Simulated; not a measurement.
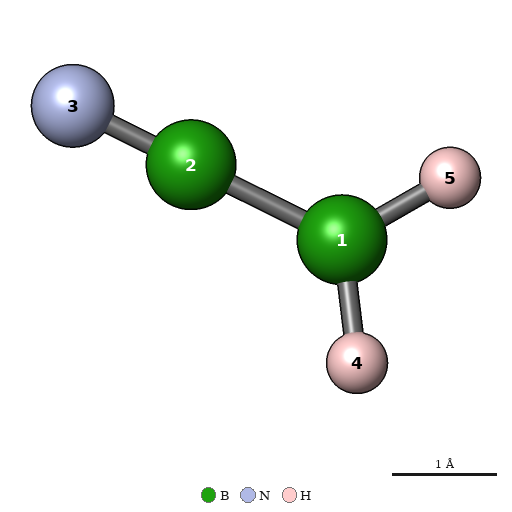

Numbered structure. State: charge −1, singlet. The geometry was computed by an optimisation with PBE0-D4/def2-TZVPD. No frequency run is at hand to confirm it as a minimum.

What are the angles B2–B1–H4, H4–B1–H5, B1–B2–N3?

```csv
angle,degrees
B2–B1–H4,123.1
H4–B1–H5,113.7
B1–B2–N3,180.0
```

Cost: the PBE0-D4/def2-TZVPD relaxation behind this (5 atoms in its input) took 8.5 s on 2 threads of Arm Neoverse V2. The host was shared, so the time is rough. The program was a development build.
